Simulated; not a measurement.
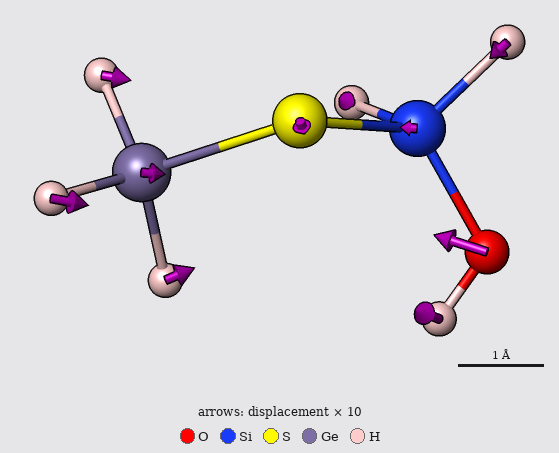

This is a relaxation of GeSiH6SO. The starting structure is drawn; purple arrows show the displacements, 10 times their true length. The two geometries are superimposed by the best rigid fit.

The picture is a ball-and-stick view, seen at a tilt.

The start comes from PBE-D4/def2-SVP.

These are results of RKS PBE0-D4/def2-TZVP, not measurements.

The input:
```yaml
crystal:
  periodic: [false, false, false]
  atoms:
    - {symbol: O, position_ang: [-1.017085, 1.600201, -1.576168]}
    - {symbol: Si, position_ang: [0.314680, 1.363001, -0.585134]}
    - {symbol: S, position_ang: [1.239626, -0.581875, -0.808282]}
    - {symbol: Ge, position_ang: [0.178801, -1.638542, 0.876531]}
    - {symbol: H, position_ang: [-1.736571, 0.952698, -1.467403]}
    - {symbol: H, position_ang: [-0.040124, 1.529589, 0.870674]}
    - {symbol: H, position_ang: [1.310184, 2.384382, -1.030574]}
    - {symbol: H, position_ang: [0.714354, -1.140048, 2.242651]}
    - {symbol: H, position_ang: [0.468418, -3.148837, 0.691776]}
    - {symbol: H, position_ang: [-1.349282, -1.371668, 0.788728]}
basis:
  gaussian: {orbitals: def2-TZVP}
hamiltonian: {xc: pbe0, dispersion: d4}
relax: {f_tol: 0.005, max_steps: 150}
```

Run as
```bash
dft run in.yaml --threads 4 --pin off --events-out ev --progress --plain --max-ram 10444MiB
```

**Describe the change and its energy.**

After 6 geometry steps the energy has fallen by 0.054 eV. Largest force component: 0.74 eV/Å at the start, 0.0045 eV/Å at the end. The largest move after the best rigid fit is that of O1, 0.070 Å. By element the largest moves are O 0.070 Å, H 0.061 Å, Ge 0.031 Å, S 0.026 Å, Si 0.021 Å. Some distances before and after: O1–Si2 1.677 → 1.641 Å, Si2–S3 2.165 → 2.132 Å, S3–Ge4 2.254 → 2.227 Å, Si2–H6 1.508 → 1.488 Å. Among the angles between lasting bonds that change: Si2–O1–H5 115.3° → 118.0°.

Time and hardware: the PBE0-D4/def2-TZVP relaxation behind this (10 atoms in its input) needed 16 s on 4 threads of Intel Xeon Platinum 8581C. The host was shared, and the program was a development build.
